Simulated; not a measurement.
# Ni3PdC: magnetic order and moments, part 2 of 3

This session on Ni3PdC sets out to relax the cell, then find which magnetic order is lowest.

DFT PBE, scalar-relativistic, plane waves, PAW for the base; runs at other levels say so in their headings and inputs. Steps at another level of theory say so in their titles or inputs.

## (4) Relaxing cell and atoms

Contents of input.yaml:

```yaml
crystal:
  lattice:
    - [3.8032587996, 0.0, 0.0]
    - [0.0, 3.8032587996, 0.0]
    - [0.0, 0.0, 3.8032587996]
  atoms:
    - { symbol: Pd, position: [0.0, 0.0, 0.0] }
    - { symbol: C, position: [0.5, 0.5, 0.5] }
    - { symbol: Ni, position: [0.5, 0.5, 0.0] }
    - { symbol: Ni, position: [0.5, 0.0, 0.5] }
    - { symbol: Ni, position: [0.0, 0.5, 0.5] }
basis:
  ecutwfc: 420
kpoints:
  mp_grid: { grid: [10, 10, 10] }
hamiltonian:
  xc: pbe
scf:
  occupations: { method: gaussian, width: 0.1 }
output:
  forces: true
  stress: true
  eigenvalues: true
relax:
  adjacent_minimum: "off"
  f_tol: 0.01
  max_steps: 80
  cell: { stress_tol: 0.05 }
```

The run is started by

```bash
dft run input.yaml --threads 1 --pin off --max-ram 2560MiB --backend cpu --events-out ev --progress --plain --runs-dir out
```

Output:

```text
Warning: RAYON_NUM_THREADS=1 ignored (pool sized by the plan → 1); use --threads N
[... 10 set-up lines as earlier in the session ...]
Crystal: 5 atoms, lattice volume = 55.013 Å³
Basis set: ecut = 420 eV, 1045 PW (Γ), exchange–correlation on 54×54×54 points (8 copies of the dense FFT grid, shifted against one another)
Bands: 46, of which v1, the nominal top of the filled ones, is band 38 counted from 1 (37 counted from 0)
[... 2 set-up lines as earlier in the session ...]
k-points: 56 of 1000
[... 10 set-up lines as earlier in the session ...]
SCF iter   1: F=—  HF=-24742.327693 eV  |F-HF|=—  |Δ(HF+E_count)|=         —  Δρ=9.96e-3  dr2=7.72e-2  ethr=1.77e-3  ⟨swp⟩=5.7  Hψ=9174  notcnv=0  defer=54
preconditioner: auto → Kerker (q_TF=auto, 2.879 Å⁻¹)  [metal: Δε(μ)=0.008 eV  Ē_g=7.975 eV  σ=0.100 eV  W_gap=0.04  n_scr=26 (ndim 8)  ℏωp=33.2 eV  f_vac=0.000  D(μ)=6.70/eV (n_scr^D=92)]
SCF iter   2: F=—  HF=-24742.322525 eV  |F-HF|=—  |Δ(HF+E_count)|=   5.17e-3  Δρ=3.36e-3  dr2=1.36e-2  ethr=1.02e-4  ⟨swp⟩=1.4  Hψ=3068  notcnv=0  defer=58
SCF iter   3: F=—  HF=-24742.321379 eV  |F-HF|=—  |Δ(HF+E_count)|=   1.15e-3  Δρ=1.17e-3  dr2=1.62e-3  ethr=1.79e-5  ⟨swp⟩=1.4  Hψ=2505  notcnv=0  defer=58
SCF iter   4: F=—  HF=-24742.321136 eV  |F-HF|=—  |Δ(HF+E_count)|=   2.43e-4  Δρ=3.18e-4  dr2=3.55e-5  ethr=2.14e-6  ⟨swp⟩=1.8  Hψ=3064  notcnv=0  defer=58
SCF iter   5: F=—  HF=-24742.321110 eV  |F-HF|=—  |Δ(HF+E_count)|=   2.61e-5  Δρ=1.17e-4  dr2=5.31e-6  ethr=4.67e-8  ⟨swp⟩=2.1  Hψ=4319  notcnv=0  defer=58
SCF iter   6: F=—  HF=-24742.321109 eV  |F-HF|=—  |Δ(HF+E_count)|=   9.02e-7  Δρ=2.61e-5  dr2=2.53e-7  ethr=6.99e-9  ⟨swp⟩=2.0  Hψ=3563  notcnv=0  defer=58
SCF iter   7: F=-24742.321109 eV  HF=-24742.321109 eV  |F-HF|=2.99e-8  |Δ(HF+E_count)|=   1.57e-8  Δρ=1.28e-5  dr2=6.13e-8  ethr=1.32e-10  ⟨swp⟩=8.8  Hψ=10955  notcnv=0
SCF 1 converged in 7 iterations: F = -24742.321109 eV  dr2 = 6.13e-8
relax step   1: F+E_penalty+E_count = -24742.32110942 eV  Δ(F+E_penalty+E_count) = +0.000e0 eV  max|allowed force component| = 4.759e-29 eV/Å  Δτ_max = 0.0000 Å  P = +0.212 GPa  Ω = 55.013 Å³  (7 SCF iters, dr2 threshold 1.00e-7 eV, accepted)
Crystal: 5 atoms, lattice volume = 55.046 Å³
[... 2 set-up lines as earlier in the session ...]
iter 1 solved again at ethr=1.12e-7 eV; its pass at ethr=3.10e-3 eV (dr2=8.50e-5 eV) is discarded
SCF iter   1: F=—  HF=-24742.321135 eV  |F-HF|=—  |Δ(HF+E_count)|=         —  Δρ=2.90e-4  dr2=8.63e-5  ethr=1.12e-7  ⟨swp⟩=1.6  Hψ=8042  notcnv=0
preconditioner: auto → Kerker (q_TF=auto, 2.879 Å⁻¹)  [metal: Δε(μ)=0.013 eV  Ē_g=7.985 eV  σ=0.100 eV  W_gap=0.07  n_scr=26 (ndim 8)  ℏωp=33.2 eV  f_vac=0.000  D(μ)=7.29/eV (n_scr^D=92)]
SCF iter   2: F=—  HF=-24742.321110 eV  |F-HF|=—  |Δ(HF+E_count)|=   2.50e-5  Δρ=1.26e-4  dr2=2.10e-5  ethr=1.12e-7  ⟨swp⟩=1.0  Hψ=2576  notcnv=0
SCF iter   3: F=—  HF=-24742.321107 eV  |F-HF|=—  |Δ(HF+E_count)|=   2.42e-6  Δρ=3.89e-5  dr2=2.02e-6  ethr=2.77e-8  ⟨swp⟩=1.0  Hψ=2576  notcnv=0
iter 4 did not close the SCF: its close was put off for the readings that it lacked (scf_convergence_deferred on its scf_iter line)
SCF iter   4: F=-24742.321107 eV  HF=-24742.321107 eV  |F-HF|=3.46e-8  |Δ(HF+E_count)|=   2.66e-7  Δρ=1.32e-5  dr2=5.44e-8  ethr=2.66e-9  ⟨swp⟩=1.1  Hψ=2581  notcnv=0
iter 5 did not close the SCF: its close was put off for the readings that it lacked (scf_convergence_deferred on its scf_iter line)
SCF iter   5: F=-24742.321107 eV  HF=-24742.321107 eV  |F-HF|=7.44e-9  |Δ(HF+E_count)|=   1.01e-8  Δρ=4.56e-6  dr2=8.20e-9  ethr=7.16e-11  ⟨swp⟩=2.4  Hψ=4655  notcnv=0
SCF iter   6: F=-24742.321107 eV  HF=-24742.321107 eV  |F-HF|=1.31e-10  |Δ(HF+E_count)|=   1.70e-9  Δρ=1.06e-6  dr2=4.96e-10  ethr=1.08e-11  ⟨swp⟩=2.1  Hψ=7977  notcnv=0
SCF 2 converged in 6 iterations: F = -24742.321107 eV  dr2 = 4.96e-10
relax step   2: F+E_penalty+E_count = -24742.32110685 eV  Δ(F+E_penalty+E_count) = +2.572e-6 eV  max|allowed force component| = 2.453e-29 eV/Å  Δτ_max = 0.0000 Å  P = +0.089 GPa  Ω = 55.046 Å³  energy of the carried Pulay correction = -3.366e-5 eV  (6 SCF iters, dr2 threshold 1.13e-7 eV, accepted)
Crystal: 5 atoms, lattice volume = 55.070 Å³
iter 1 solved again at ethr=5.78e-8 eV; its pass at ethr=3.10e-3 eV (dr2=4.39e-5 eV) is discarded
SCF iter   1: F=—  HF=-24742.321117 eV  |F-HF|=—  |Δ(HF+E_count)|=         —  Δρ=2.09e-4  dr2=4.46e-5  ethr=5.78e-8  ⟨swp⟩=1.6  Hψ=8041  notcnv=0
preconditioner: auto → Kerker (q_TF=auto, 2.879 Å⁻¹)  [metal: Δε(μ)=0.012 eV  Ē_g=7.981 eV  σ=0.100 eV  W_gap=0.07  n_scr=26 (ndim 8)  ℏωp=33.2 eV  f_vac=0.000  D(μ)=7.30/eV (n_scr^D=92)]
SCF iter   2: F=—  HF=-24742.321100 eV  |F-HF|=—  |Δ(HF+E_count)|=   1.73e-5  Δρ=9.07e-5  dr2=1.08e-5  ethr=5.78e-8  ⟨swp⟩=1.0  Hψ=2576  notcnv=0
SCF iter   3: F=—  HF=-24742.321089 eV  |F-HF|=—  |Δ(HF+E_count)|=   1.05e-5  Δρ=2.80e-5  dr2=1.04e-6  ethr=1.42e-8  ⟨swp⟩=1.0  Hψ=2576  notcnv=0
SCF iter   4: F=—  HF=-24742.321089 eV  |F-HF|=—  |Δ(HF+E_count)|=   1.36e-7  Δρ=9.14e-6  dr2=2.58e-8  ethr=1.37e-9  ⟨swp⟩=1.1  Hψ=2583  notcnv=0
iter 5 did not close the SCF: its close was put off for the readings that it lacked (scf_convergence_deferred on its scf_iter line)
SCF iter   5: F=-24742.321089 eV  HF=-24742.321089 eV  |F-HF|=3.81e-9  |Δ(HF+E_count)|=   4.79e-9  Δρ=3.24e-6  dr2=4.16e-9  ethr=3.40e-11  ⟨swp⟩=2.5  Hψ=4810  notcnv=0
SCF iter   6: F=-24742.321089 eV  HF=-24742.321089 eV  |F-HF|=6.55e-11  |Δ(HF+E_count)|=  8.08e-10  Δρ=7.40e-7  dr2=2.43e-10  ethr=5.48e-12  ⟨swp⟩=2.4  Hψ=8337  notcnv=0
SCF 3 converged in 6 iterations: F = -24742.321089 eV  dr2 = 2.43e-10
relax step   3: F+E_penalty+E_count = -24742.32108922 eV  Δ(F+E_penalty+E_count) = +1.762e-5 eV  max|allowed force component| = 6.132e-29 eV/Å  Δτ_max = 0.0000 Å  P = -0.000 GPa  Ω = 55.070 Å³  energy of the carried Pulay correction = -5.780e-5 eV  (6 SCF iters, dr2 threshold 1.97e-8 eV, accepted)
[... 1 set-up line as earlier in the session ...]
iter 1 solved again at ethr=5.01e-8 eV; its pass at ethr=3.10e-3 eV (dr2=3.81e-5 eV) is discarded
SCF iter   1: F=—  HF=-24742.321161 eV  |F-HF|=—  |Δ(HF+E_count)|=         —  Δρ=3.20e-6  dr2=1.33e-9  ethr=5.01e-8  ⟨swp⟩=3.1  Hψ=15886  notcnv=0
eigensolver tolerance schedule: the retry pair's looser diagonalisation over-reported the residual by 28654.06 of it (diagonalisation noise at 0.86 of the residual, at the tolerance the schedule requests for it); recorded, not acted on — ethr = c·dr2/N_el stays at c = 1.0e-1
preconditioner: auto → Kerker (q_TF=auto, 2.879 Å⁻¹)  [metal: Δε(μ)=0.012 eV  Ē_g=7.981 eV  σ=0.100 eV  W_gap=0.07  n_scr=26 (ndim 8)  ℏωp=33.2 eV  f_vac=0.000  D(μ)=7.31/eV (n_scr^D=92)]
SCF iter   2: F=—  HF=-24742.321140 eV  |F-HF|=—  |Δ(HF+E_count)|=   2.11e-5  Δρ=1.86e-6  dr2=5.42e-10  ethr=1.75e-12  ⟨swp⟩=3.1  Hψ=6943  notcnv=0
SCF iter   3: F=—  HF=-24742.321140 eV  |F-HF|=—  |Δ(HF+E_count)|=  2.07e-10  Δρ=8.41e-7  dr2=1.25e-10  ethr=1.00e-12  ⟨swp⟩=2.2  Hψ=3074  notcnv=0
iter 4 did not close the SCF: its close was put off for the readings that it lacked (scf_convergence_deferred on its scf_iter line)
SCF iter   4: F=-24742.321140 eV  HF=-24742.321140 eV  |F-HF|=2.18e-11  |Δ(HF+E_count)|=  6.55e-11  Δρ=2.63e-7  dr2=2.75e-11  ethr=1.00e-12  ⟨swp⟩=1.1  Hψ=2582  notcnv=0
iter 5 did not close the SCF: its close was put off for the readings that it lacked (scf_convergence_deferred on its scf_iter line)
SCF iter   5: F=-24742.321140 eV  HF=-24742.321140 eV  |F-HF|=0.00e0  |Δ(HF+E_count)|=  7.28e-12  Δρ=9.94e-8  dr2=4.88e-12  ethr=1.00e-12  ⟨swp⟩=1.0  Hψ=2576  notcnv=0
iter 6 did not close the SCF: its close was put off for the readings that it lacked (scf_convergence_deferred on its scf_iter line)
SCF iter   6: F=-24742.321140 eV  HF=-24742.321140 eV  |F-HF|=3.64e-12  |Δ(HF+E_count)|=    0.00e0  Δρ=3.59e-8  dr2=5.71e-13  ethr=1.00e-12  ⟨swp⟩=1.0  Hψ=2576  notcnv=0
iter 7 did not close the SCF: its close was put off for the readings that it lacked (scf_convergence_deferred on its scf_iter line)
SCF iter   7: F=-24742.321140 eV  HF=-24742.321140 eV  |F-HF|=3.64e-12  |Δ(HF+E_count)|=  3.64e-12  Δρ=1.25e-8  dr2=3.74e-14  ethr=1.00e-12  ⟨swp⟩=1.0  Hψ=2576  notcnv=0
SCF iter   8: F=-24742.321140 eV  HF=-24742.321140 eV  |F-HF|=3.64e-12  |Δ(HF+E_count)|=  3.64e-12  Δρ=2.14e-9  dr2=1.96e-15  ethr=1.00e-12  ⟨swp⟩=2.0  Hψ=5755  notcnv=0
SCF 4 converged in 8 iterations: F = -24742.321140 eV  dr2 = 1.96e-15
relax step   4: F+E_penalty+E_count = -24742.32113967 eV  Δ(F+E_penalty+E_count) = -5.045e-5 eV  max|allowed force component| = 1.034e-28 eV/Å  Δτ_max = 0.0000 Å  P = +0.000 GPa  Ω = 55.070 Å³  stress off target by 1.09e-4 GPa  SCF on the basis re-selected at this cell (its energy is not comparable with the rows above)  (8 SCF iters)
basis re-selected at this cell: Δ(F+E_penalty+E_count) = -5.045e-5 eV, ΔP = +0.000 GPa vs the last step (what re-selecting the basis moved, of the pressure what is left beyond the Pulay correction that the steps carried, after the strain that the cell walked since its last selection, with what the two solves' SCF thresholds leave and, on support functions, any second-order correction that the steps lacked; it is no measure of the basis error at this ecutwfc). This SCF's stress stands 1.09e-4 GPa from its target on what of the cell is left free (relax.cell.stress_tol is 5.00e-2 GPa) and its largest allowed force component is 1.03e-28 eV/Å (relax.f_tol is 1.00e-2 eV/Å): within both
SCF converged after 8 iterations
Free energy (F): -24742.321140 eV
Harris-Foulkes:  -24742.321140 eV  (|F-HF|=3.64e-12)
Internal energy: -24742.284581 eV  (E = F + TS)
E sigma→0 (E₀):  -24742.302860 eV
Entropy (-TS):   -0.036559 eV (-7.312 meV/atom)
Fermi energy:    17.257121 eV
--- Per-component energies (eV) ---
  E_band       = -1047.807730
  E_kinetic    = 1449.044626
  E_local      = -12877.099257  (includes V_loc(G=0)·N_el)
  E_nonlocal   = 2154.987906
  E_hartree    = 5370.094977
  E_xc         = -470.813351
  E_vxc        = -598.865271  (∫ρ·V_xc dr)
  E_paw        = -8740.921408  (= ΣΔE_a)
  E_vpaw       = -1916.067777  (= ΣTr[D̂ρ^β])
  E_aug_tail   = 0.002090  (compensation charges beyond the density's cutoff)
  E_ewald      = -11627.580163
  E_smearing   = -0.036559  (= −TS)
  E_closure    = -0.000000  (closes the sum)
  Σ components = -24742.321140   (vs F -24742.321140, Δ=0.00e0)
--- Forces (eV/Å), atoms counted from 1 ---
  atom   1  Pd    -0.00000000    -0.00000000    -0.00000000
  atom   2  C     -0.00000000    -0.00000000    -0.00000000
  atom   3  Ni     0.00000000     0.00000000    -0.00000000
  atom   4  Ni    -0.00000000     0.00000000     0.00000000
  atom   5  Ni     0.00000000     0.00000000    -0.00000000
  max |Σ_I F_I| component: 1.98e-28 eV/Å
--- Stress (GPa, compression-positive) ---
        0.000109      -0.000000       0.000000
       -0.000000       0.000109       0.000000
       -0.000000       0.000000       0.000109
  P = ⅓ Tr σ = 0.0001 GPa (0.001 kbar)
--- Band table (eV; the first three rows and the last of 56) ---
  k-point 0: bands = ["-85.9955", "-85.9834", "-85.9834", "-66.5233", "-46.8515", "-46.8515", "-46.8515", "-46.1635", "-46.1635", "-46.1635", "-46.1560", "-46.1560", "-46.1560", "-32.2676", "-32.2676", "-32.2676", "3.7698", "11.3644", "12.8856", "12.8856", "13.3461", "13.3461", "13.3461", "13.9905", "13.9905", "13.9905", "15.0366", "15.0366", "15.0366", "15.6282", "15.6282", "16.5622", "16.5622", "16.5622", "16.8280", "16.8280", "16.8879", "17.3869", "17.3869", "17.3869", "20.7240", "23.7985", "23.7985", "23.7985", "24.8883", "24.8883"]
  k-point 1: bands = ["-85.9952", "-85.9837", "-85.9834", "-66.5233", "-46.8514", "-46.8514", "-46.8513", "-46.1637", "-46.1634", "-46.1634", "-46.1562", "-46.1562", "-46.1560", "-32.2681", "-32.2676", "-32.2676", "3.8322", "11.3995", "12.8727", "12.9404", "13.2161", "13.2161", "13.3838", "13.6372", "14.0936", "14.0936", "14.9912", "15.0745", "15.0745", "15.6314", "15.8141", "16.5622", "16.6273", "16.6273", "16.8034", "16.8150", "16.8599", "17.2916", "17.2916", "17.3864", "20.8138", "23.1545", "23.8722", "23.8722", "24.8592", "25.6556"]
  k-point 2: bands = ["-85.9945", "-85.9845", "-85.9834", "-66.5232", "-46.8512", "-46.8512", "-46.8509", "-46.1641", "-46.1629", "-46.1629", "-46.1568", "-46.1568", "-46.1561", "-32.2694", "-32.2677", "-32.2677", "4.0058", "11.3712", "12.6824", "12.9746", "12.9746", "13.0929", "13.3406", "13.4940", "14.2817", "14.2817", "14.8608", "15.1631", "15.1631", "15.6361", "15.9520", "16.5624", "16.7010", "16.7343", "16.7343", "16.7370", "16.8175", "17.1171", "17.1171", "17.3854", "21.0324", "22.3431", "24.0156", "24.0156", "24.7766", "26.9244"]
  k-point 55: bands = ["-85.9874", "-85.9874", "-85.9874", "-66.5229", "-46.9105", "-46.8192", "-46.8192", "-46.1877", "-46.1877", "-46.1877", "-46.1341", "-46.1341", "-46.1341", "-32.2710", "-32.2710", "-32.2710", "6.1893", "10.1639", "10.1639", "10.1639", "13.7214", "13.7214", "13.7214", "13.7393", "15.0063", "15.0063", "15.2681", "15.2681", "15.2681", "16.5231", "16.5231", "16.5231", "16.6558", "16.6558", "16.6558", "17.1080", "17.1080", "17.2044", "17.2044", "17.2044", "19.6000", "19.6000", "19.6000", "22.8065", "28.7734", "28.7734"]
--- Relaxed structure (3 steps of the walk, 3 accepted, 1 SCFs on fresh bases) ---
  F+E_penalty+E_count = -24742.32113967 eV   max|allowed force component| = 1.034e-28 eV/Å   (the final SCF, on the basis selected at the relaxed cell)
  cell:  # Å, volume = 55.0699 Å³
    - [3.804563541676862, 6.018531076210112e-36, 1.6049416203226965e-35]
    - [-1.0030885127016853e-35, 3.804563541676862, 0.0]
    - [2.0061770254033705e-35, 0.0, 3.804563541676862]
  atoms:
    - { symbol: Pd, position: [8.406855284342328e-38, -3.131965694171476e-38, -2.390184345871927e-38] }
    - { symbol: C, position: [0.49999999999999994, 0.49999999999999994, 0.49999999999999994] }
    - { symbol: Ni, position: [0.49999999999999994, 0.49999999999999994, 1.7308231467426973e-38] }
    - { symbol: Ni, position: [0.49999999999999994, 1.4011425474551522e-38, 0.49999999999999994] }
    - { symbol: Ni, position: [-1.7967592665663357e-37, 0.49999999999999994, 0.49999999999999994] }
```

Run time: 26 s. Hardware: 1 thread of Arm Neoverse V2, shared host; peak memory 0.41 GiB.

Step by step:

```
step  E - E(step 1) (eV/cell)  largest force component (eV/Å)  pressure (GPa)  volume (Å³)
   1                   0.0000                          0.0000            0.21        55.01
   2                   0.0000                          0.0000            0.09        55.05
   3                   0.0000                          0.0000            0.00        55.07
   4                   0.0000                          0.0000            0.00        55.07
```

Step 1 is the start. Step 4 repeats the geometry before it on a plane-wave basis chosen anew for that cell, so its energy need not be comparable with the rows above.

|  | before | after | change |
| --- | --- | --- | --- |
| a (Å) | 3.803 | 3.805 | 0.0 % |
| b (Å) | 3.803 | 3.805 | 0.0 % |
| c (Å) | 3.803 | 3.805 | 0.0 % |
| volume (Å³/atom) | 11.00 | 11.01 | +0.1 % |
| shortest distance (Å) | 1.902 | 1.902 | 0.0 % |
| space group (0.01 Å) | Pm-3m | Pm-3m | same |

Forces and stress were held to the start's 48 operations: a distortion of lower symmetry was not tested.

## (5) Start: large parallel starting moments

Contents of input.yaml:

```yaml
crystal:
  lattice:
    - [3.8045635417, 0.0, 0.0]
    - [0.0, 3.8045635417, 0.0]
    - [0.0, 0.0, 3.8045635417]
  atoms:
    - { symbol: Pd, position: [0.0, 0.0, 0.0] }
    - { symbol: C, position: [0.5, 0.5, 0.5] }
    - { symbol: Ni, position: [0.5, 0.5, 0.0], spin: 2.5 }
    - { symbol: Ni, position: [0.5, 0.0, 0.5], spin: 2.5 }
    - { symbol: Ni, position: [0.0, 0.5, 0.5], spin: 2.5 }
basis:
  ecutwfc: 420
kpoints:
  mp_grid: { grid: [10, 10, 10] }
hamiltonian:
  xc: pbe
scf:
  occupations: { method: gaussian, width: 0.1 }
  lower_state_search: "off"
output:
  forces: true
  stress: true
  eigenvalues: true
  populations: true
magnetization:
  spin_polarized: true
```

The run is started by

```bash
dft run input.yaml --threads 1 --pin off --max-ram 2560MiB --backend cpu --events-out ev --progress --plain --runs-dir out
```

Output (excerpt; [...] marks lines left out):

```text
Warning: RAYON_NUM_THREADS=1 ignored (pool sized by the plan → 1); use --threads N
[...]
[... 5 set-up lines as earlier in the session ...]
[...]
Crystal: 5 atoms, lattice volume = 55.070 Å³
Basis set: ecut = 420 eV, 1045 PW (Γ), exchange–correlation on 54×54×54 points (8 copies of the dense FFT grid, shifted against one another)
[...]
WARN: the starting moments were not kept: the SCF closed with an absolute magnetisation of 1.7e-5 μB, where they sum to 7.5 μB in size (3 sites). That is at most 0.1 of that sum. Measured as dr2_m measures the in/out step, that magnetisation stands 8.9e-11 eV from none, at or under the [...]
  atom   4  Ni     0.00000000    -0.00000000     0.00000000
  atom   5  Ni     0.00000000    -0.00000000     0.00000000
[...]
--- Stress (GPa, compression-positive) ---
        0.000067       0.000000       0.000000
        0.000000       0.000067       0.000000
       -0.000000       0.000000       0.000067
  P = ⅓ Tr σ = 0.0001 GPa (0.001 kbar)
--- Band table (eV; the first three rows and the last of 112) ---
[...]
--- Löwdin populations: 5 sites ---
  site symbol       q [e]    m [muB]
     0     Pd     17.3981     0.0000
     1      C      4.9386     0.0000
     2     Ni     17.5885    -0.0000
     3     Ni     17.5885    -0.0000
     4     Ni     17.5885    -0.0000
  spilling = 0.011812 (of n_electrons = 76.000000)
```

Run time: 35 s. Hardware: 1 thread of Arm Neoverse V2, shared host; peak memory 0.49 GiB.

Read-out: -4948.4606 eV/atom at zero smearing, pressure 0.00 GPa and no gap on the mesh. The moments have vanished. The log warns that the starting moments were lost.

## (6) Magnetic start: ferrimagnetic in the cell, signs ++-

input.yaml, as its differences from that of step 5:

```diff
@@ -8,5 +8,5 @@
     - { symbol: C, position: [0.5, 0.5, 0.5] }
-    - { symbol: Ni, position: [0.5, 0.5, 0.0], spin: 2.5 }
-    - { symbol: Ni, position: [0.5, 0.0, 0.5], spin: 2.5 }
-    - { symbol: Ni, position: [0.0, 0.5, 0.5], spin: 2.5 }
+    - { symbol: Ni, position: [0.5, 0.5, 0.0], spin: 1.0 }
+    - { symbol: Ni, position: [0.5, 0.0, 0.5], spin: 1.0 }
+    - { symbol: Ni, position: [0.0, 0.5, 0.5], spin: -1.0 }
 basis:
@@ -25,2 +25,6 @@
   populations: true
+  write_density: true
+  write_potential: true
+  elf: true
+  volumetric_format: npy
 magnetization:
```

The run is started by

```bash
dft run input.yaml --threads 1 --pin off --max-ram 2560MiB --backend cpu --events-out ev --progress --plain --runs-dir out
```

Output (excerpt; [...] marks lines left out):

```text
Warning: RAYON_NUM_THREADS=1 ignored (pool sized by the plan → 1); use --threads N
[...]
[... 5 set-up lines as earlier in the session ...]
[...]
Crystal: 5 atoms, lattice volume = 55.070 Å³
Basis set: ecut = 420 eV, 1045 PW (Γ), exchange–correlation on 54×54×54 points (8 copies of the dense FFT grid, shifted against one another)
[...]
WARN: the starting moments were not kept: the SCF closed with an absolute magnetisation of 1.8e-5 μB, where they sum to 3 μB in size (3 sites). That is at most 0.1 of that sum. Measured as dr2_m measures the in/out step, that magnetisation stands 2.4e-10 eV from none, at or under the [...]
  atom   4  Ni    -0.00000000    -0.00000000     0.00000000
  atom   5  Ni    -0.00000000     0.00000000     0.00000000
[...]
--- Stress (GPa, compression-positive) ---
        0.000074      -0.000000       0.000000
       -0.000000       0.000079       0.000000
        0.000000       0.000000       0.000079
  P = ⅓ Tr σ = 0.0001 GPa (0.001 kbar)
--- Band table (eV; the first three rows and the last of 252) ---
[...]
--- Löwdin populations: 5 sites ---
  site symbol       q [e]    m [muB]
     0     Pd     17.3981    -0.0000
     1      C      4.9386    -0.0000
     2     Ni     17.5885     0.0000
     3     Ni     17.5885     0.0000
     4     Ni     17.5885    -0.0000
  spilling = 0.011812 (of n_electrons = 76.000000)
```

Wall time 1.7 min (1 thread of Arm Neoverse V2, shared host); peak memory 0.67 GiB.

By site:

```
atom  Löwdin electrons
 Pd1             17.40
  C2              4.94
 Ni3             17.59
 Ni4             17.59
 Ni5             17.59
```

The Löwdin counts miss 0.90 of the 76 electrons, which the atomic orbitals do not span, so they are no charges.

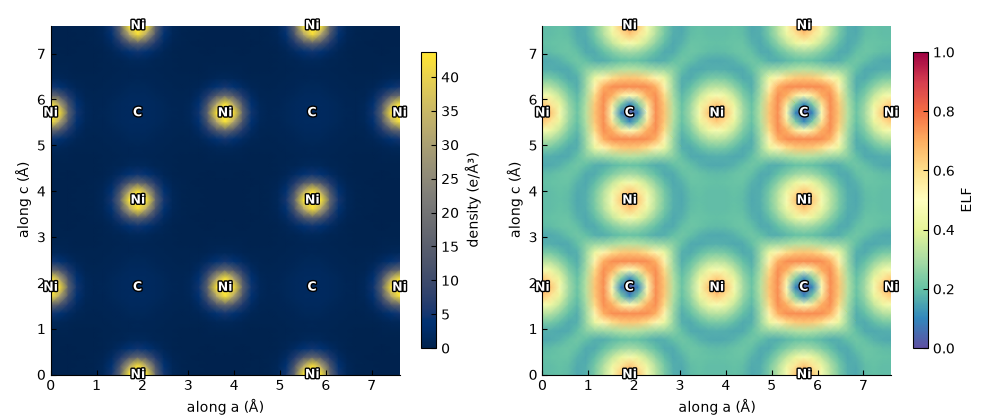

Density (left) and ELF (right) in a lattice plane of the grid's cell (edges 3.80 and 3.80 Å, at 0.500 of the third edge), which holds C and Ni. Only atoms in the plane are labelled; the density scale stops at 43.69 e/Å³. Both are smooth fields of the valence electrons: close to the nuclei they are not physical.

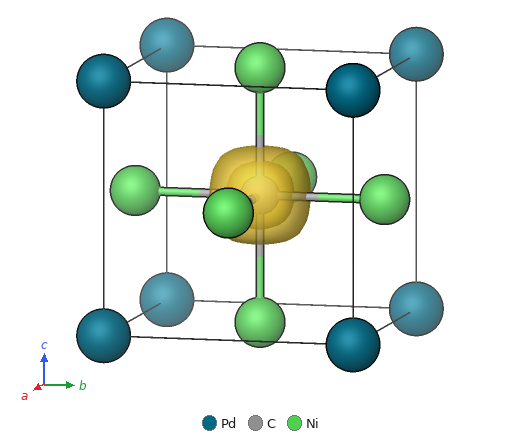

Surface of ELF = 0.69, drawn in one cell.

The highest ELF values outside the cores: 0.75 in the shell around C, 0.6 Å from C.

Result: -4948.4606 eV/atom at zero smearing, pressure 0.00 GPa and no gap on the mesh. The moments have vanished. The log warns that the starting moments were lost.

[end of part 2 of 3]
